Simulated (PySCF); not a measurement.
## Run report: C₂HBF₄S, core-level calculation

System: C₂HBF₄S, SMILES FBSC(F)=C(F)F.
Method: delta-SCF UKS B3LYP, pcX-2 on the ionised atom, pcseg-1 elsewhere, spin-free X2C (PySCF 2.14.0).

Figures and captions count atoms from 1; the log counts them from 0 in places.

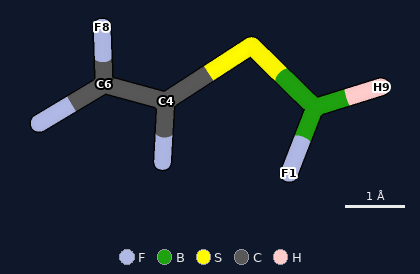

Fig. 1: The structure as given in the input (stick view, seen at a tilt; atoms are numbered from 1 in the order of the input). Bond lengths as drawn: B–F 1.32 Å, B–H 1.21 Å, B–S 1.81 Å, C–C 1.34 Å, C–F 1.30 to 1.33 Å and C–S 1.76 Å.

Results in brief:

- outcome: converged
- hardware: 1 CPU thread, shared host
- wall time: 79 s
- peak memory: 0.62 GiB

The input:
```
{"job": {"kind": "xps", "xc": "B3LYP"}, "charge": 0, "multiplicity": 1}
F      0.389288    -0.798722     1.785331
B      1.215419    -1.221160     0.852873
S      0.898224    -0.864524    -0.890150
C     -0.626611     0.004682    -0.773874
F     -1.729601    -0.711788    -0.578270
C     -0.727457     1.329101    -0.910370
F     -1.859515     1.977692    -0.879886
F      0.296033     2.118896    -1.087205
H      2.201990    -1.851291     1.138800
```

The first line tells a small driver script what to run in PySCF; the rest is the geometry in Å.

Command:
```bash
OMP_NUM_THREADS=1 python <driver script> task.json out
```

Log:
```
ground state, core basis on atom 0 (F), 152 functions
  cycle   1  E = -900.44792049  |g| = 8.30e-01
  cycle   2  E = -900.24240701  |g| = 1.41e+00
  cycle   3  E = -900.56283963  |g| = 8.24e-02
  cycle   4  E = -900.56363613  |g| = 5.23e-02
  cycle   5  E = -900.56418796  |g| = 9.33e-03
  cycle   6  E = -900.56419716  |g| = 4.52e-03
  cycle   7  E = -900.56420206  |g| = 9.44e-04
  cycle   8  E = -900.56420403  |g| = 3.16e-04
  E(ground) = -900.56477460 Eh
hole in F 1s of atom 0
  cycle   1  E = -874.18409356  |g| = 2.60e+00
  cycle   2  E = -874.10323116  |g| = 2.12e+00
[... 126 cycles left out ...]
  cycle   1  E = -874.14900956  |g| = 2.60e+00
  cycle   2  E = -873.44640097  |g| = 2.43e+00
  cycle   3  E = -874.69782876  |g| = 8.01e-01
  cycle   4  E = -874.94037085  |g| = 4.91e-01
  cycle   5  E = -875.04277939  |g| = 1.01e-01
  cycle   6  E = -875.04634772  |g| = 5.36e-02
  cycle   7  E = -875.04754243  |g| = 1.07e-02
  cycle   8  E = -875.04757365  |g| = 4.11e-03
  cycle   9  E = -875.04758057  |g| = 8.90e-04
  cycle  10  E = -875.04758157  |g| = 3.85e-04
  E(ion) = -875.04817186 Eh   <S^2> = 0.7547   hole on atom = 1.000   binding energy = 694.339 eV
```

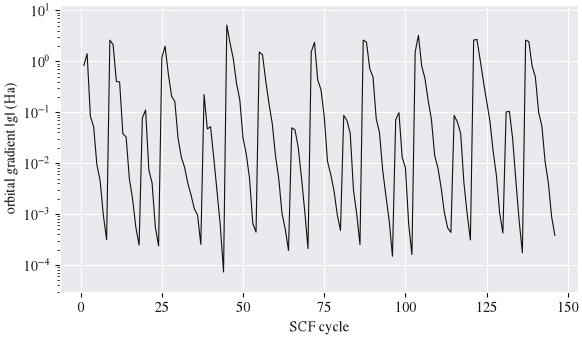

Fig. 2: Convergence of the self-consistent field: orbital gradient |g| against the SCF cycle. All cycles printed in the log are drawn one after another.

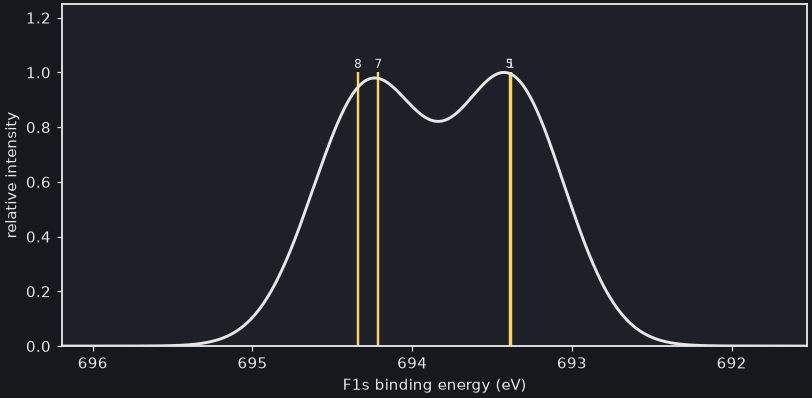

Fig. 3: F1s binding energies by ΔSCF of the atoms computed, labelled by atom number, with a Gaussian envelope of 0.8 eV full width. They run from 693.38 eV (atom 1) to 694.34 eV (atom 8).

Hardware: one thread of Arm Neoverse V1. The machine was shared with other jobs.
